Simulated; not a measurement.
# Janus WSSe antidot lattice, bare edges, S on Se sites (39 atoms) in motion, part 2 of 2

Aim: follow Janus WSSe antidot lattice, bare edges, S on Se sites (39 atoms) for a short time with forces from DFT, then look at structure and electrons in the last frame.

Kohn-Sham DFT, PBE, PAW (set soft_2, large core), plane waves.

The cell: 13 W, 18 S and 8 Se. The main run has no spin polarisation. Sampling is at Γ alone, for a cell whose shortest periodic width is 11 Å. Spin–orbit coupling is left out.

So far. Step 2 (Dynamics at 600 K): Over the second half of 212 fs the temperature averages 611 K with swings of 37 K r.m.s. The conserved energy stays within 0.09 meV/atom. From first frame to last Se has the largest mean square displacement, 0.19 Å² at the end; the farthest move is 1.01 Å. The run spans 0.21 ps, too short for its means to be equilibrium values.

### 4. Single point at the last frame

The last frame is solved once more, with the analyses that the dynamics left out.

input.yaml reads:

```yaml
crystal:
  lattice:
    - [12.88, 0.0, 0.0]
    - [0.0, 11.15441, 0.0]
    - [0.0, 0.0, 13.23]
  atoms:
    - { symbol: W, position: [0.99944, 0.16817, 0.50922] }
    - { symbol: S, position: [0.12348, 0.09303, 0.6336] }
    - { symbol: S, position: [0.13308, 0.09966, 0.40682] }
    - { symbol: W, position: [0.15075, 0.42429, 0.51825] }
    [... 29 atom lines left out ...]
    - { symbol: W, position: [0.7761, 0.65977, 0.48392] }
    - { symbol: S, position: [0.87744, 0.57879, 0.62311] }
    - { symbol: Se, position: [0.88977, 0.56289, 0.35687] }
    - { symbol: W, position: [0.86402, 0.91157, 0.49309] }
    - { symbol: S, position: [0.7455, 0.81951, 0.60858] }
    - { symbol: Se, position: [0.75003, 0.81329, 0.35237] }
kpoints:
  mp_grid: { grid: [1, 1, 1] }
hamiltonian:
  xc: pbe
  pseudopotentials: { kind: paw, core: large }
scf:
  occupations: { method: gaussian, width: 0.025 }
output:
  forces: true
  populations: intrinsic
  dos:
    method: { smearing: { sigma: 0.08 } }
    de: 0.1
    projected: { site_lists: { S: [S], Se: [Se], W: [W] } }
  eigenvalues: true
  write_density: true
  write_potential: true
  volumetric_format: npy
  elf: true
```

Run with:

```sh
> dft run input.yaml --threads 4 --pin off --max-ram 8192MiB --backend cpu --events-out ev --progress --plain --runs-dir out
```

Run time: 22 s. Hardware: 4 threads of Arm Neoverse V1, shared host; peak memory 1.6 GiB; 87 s of CPU time.

The program notes that the exchange-correlation potential is rough where the density is thin.

Read from the output:

* free energy: -171877.0199 eV
* free energy per atom: -4407.1031 eV/atom
* SCF cycles: 18
* r.m.s. force component: 0.9208 eV/Å
* longest force: 3.931 eV/Å
* Fermi energy: 1.15 eV
* levels partly filled by over 2 per cent: 2

Neighbours are counted within 3.12 Å (S-W), 3.30 Å (W-Se), the cutoffs taken from the dynamics.

Length of the force by element and coordination:

```csv
element,coordination,atoms,mean length of the force (eV/Å),spread,least,most
S,all,18,1.47,0.739,0.566,3.11
S,2,5,1.09,0.607,0.584,1.98
S,3,13,1.62,0.734,0.566,3.11
Se,all,8,1.03,0.453,0.419,1.78
Se,2,1,0.773,0,0.773,0.773
Se,3,7,1.06,0.473,0.419,1.78
W,all,13,1.55,0.826,0.685,3.93
W,4,3,1.97,0.391,1.57,2.50
W,6,10,1.43,0.880,0.685,3.93
```

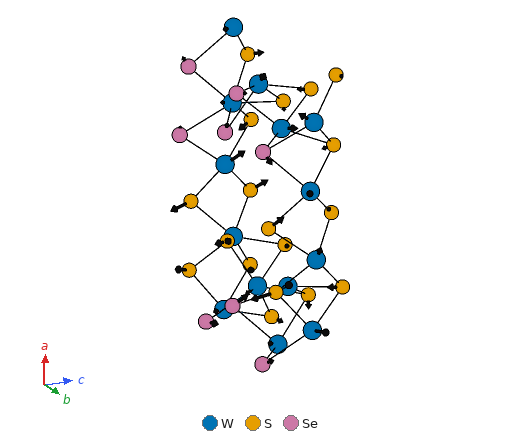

Forces as arrows; the longest in the cell is 3.93 eV/Å. Some periodic images of atoms are drawn too.

Intrinsic-atomic-orbital charges by element and coordination:

```csv
element,coordination,atoms,mean charge (e),spread,least,most
S,all,18,-0.215,0.0865,-0.402,-0.0714
S,2,5,-0.328,0.0584,-0.402,-0.239
S,3,13,-0.171,0.0467,-0.246,-0.0714
Se,all,8,-0.236,0.0791,-0.405,-0.126
Se,2,1,-0.405,0,-0.405,-0.405
Se,3,7,-0.212,0.0501,-0.277,-0.126
W,all,13,0.443,0.0376,0.374,0.504
W,4,3,0.474,0.0126,0.459,0.49
W,6,10,0.434,0.0376,0.374,0.504
```

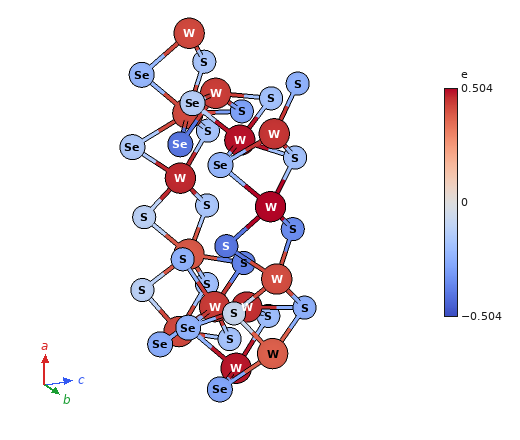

Atoms coloured by intrinsic-atomic-orbital charge. Some periodic images of atoms are drawn too.

Density of states as counts of states in windows of 1 eV (from the Fermi level), total and the larger projections:

```csv
from (eV),to (eV),total,W d,S p,Se p,S s,Se s
-14,-13,21.1,1.9,0.4,0.2,11.3,5.8
-13,-12,19.3,2.2,0.3,0.1,10.1,6.1
-12,-11,4.1,0.5,0.1,0.0,3.4,0.0
-11,-7,0.0,0.0,0.0,0.0,0.0,0.0
-7,-6,9.0,2.1,4.4,1.0,0.4,0.1
-6,-5,29.1,8.4,13.3,4.1,0.8,0.3
-5,-4,32.3,9.0,13.6,6.5,1.1,0.5
-4,-3,30.0,8.5,13.6,6.3,0.6,0.2
-3,-2,33.4,9.7,14.7,7.5,0.5,0.2
-2,-1,27.6,10.5,9.5,6.3,0.3,0.1
-1,0,20.0,9.7,7.1,2.2,0.1,0.0
0,1,14.7,9.6,2.4,1.4,0.1,0.0
1,2,23.6,14.4,4.2,3.1,0.1,0.1
```

The curve was stored every 0.100 eV, coarse against its broadening of 0.08 eV, so these counts are rough.

Between -26 and -14 eV lie 8 more states.

The stored curve holds about 233 of the 338 electrons; the rest, give or take the few that broadening carries across the Fermi level, lie in deeper levels below its range.

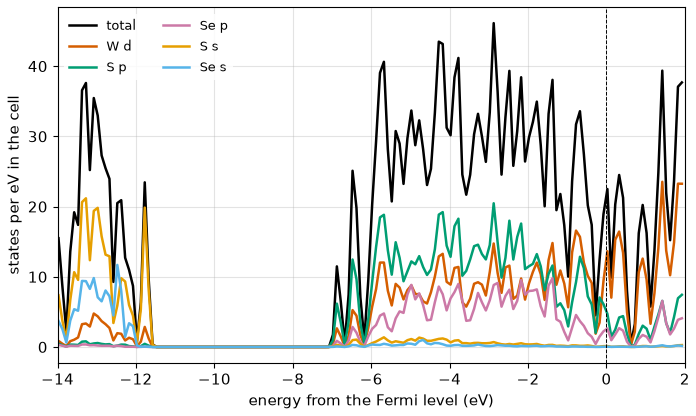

Total and projected density of states, with the broadening of the input.

The levels nearest the highest filled one (over half full), pooled over k-points and spins:

```csv
level less the highest filled one (eV),occupation
-0.607,2
-0.574,2
-0.438,2
-0.368,2
-0.129,2
0,1.80
0.0449,0.204
0.232,0
0.314,0
0.393,0
0.480,0
0.852,0
```

Planar average of the electrostatic potential energy along the normal, with the Fermi level as zero, after a running mean with a triangular window 4 Å wide at its base:

```csv
height (Å),potential energy (eV)
0.0,5.18
0.6,5.15
1.0,5.12
1.6,5.07
2.1,4.98
2.6,4.53
3.1,3.65
3.7,1.65
4.1,-0.32
4.7,-3.32
5.3,-5.98
5.7,-7.40
6.3,-8.53
6.8,-8.57
7.3,-7.38
7.8,-5.83
8.4,-3.10
9.0,-0.06
9.4,1.88
10.0,3.79
10.4,4.68
11.0,5.17
11.5,5.25
12.1,5.24
12.5,5.22
13.1,5.19
```

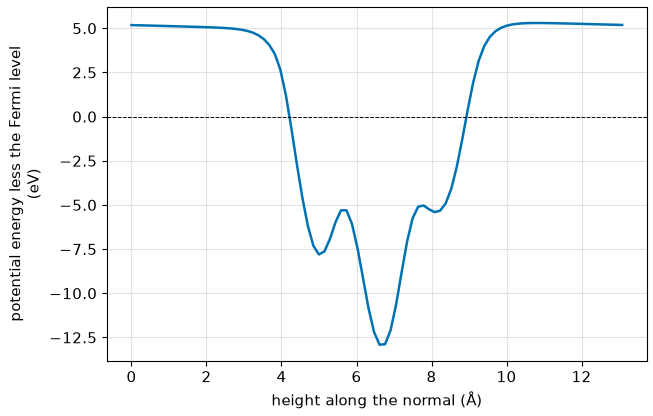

Planar average of the electrostatic potential energy; the dashed line is the Fermi level.

Mean intrinsic-atomic-orbital charges: S -0.21, Se -0.24, W +0.44 e. Charges this small depend on the projection, at times even in sign. The potential slopes across the vacuum by 0.057 eV/Å: the slab bears a dipole, and with periodic images along the normal there is no flat vacuum level to read.

### 5. What came out

```yaml
mean_temperature_second_half: 610.9 K
temperature_swing_second_half: 36.7 K
slope_of_the_conserved_energy_against_time_by_least_squares: 0.2171 meV/atom/ps
free_energy_per_atom: -4407.1031 eV/atom
r_m_s_force_component: 0.9208 eV/Å
wall_time_of_the_2_dft_runs: 14 min
```

In words: Over the second half of 212 fs the temperature averages 611 K with swings of 37 K r.m.s. The conserved energy stays within 0.09 meV/atom. The run spans 0.21 ps, too short for its means to be equilibrium values. With the cutoffs above, 72 % of S atoms have 3, 88 % of Se atoms have 3 and 77 % of W atoms have 6 bonded neighbours. Counting bands leaves a spacing of only 0.045 eV (at Γ alone), which the smearing bridges: 2 levels are partly filled by over 2 %, so a gap, if any, is small at this level.

What to keep in mind: The slab bears a dipole and has periodic images along its normal, so a spurious field crosses the vacuum.

[Logs are printed without paths, hosts, clocks, repeated set-up lines and the standing remarks that a program may print on its own settings, such as how far it seeks lower states.]

[Hosts, paths, dates, database ids (printed as entryN), source tags and the programs' standing remarks are cut or masked in the printed files.]
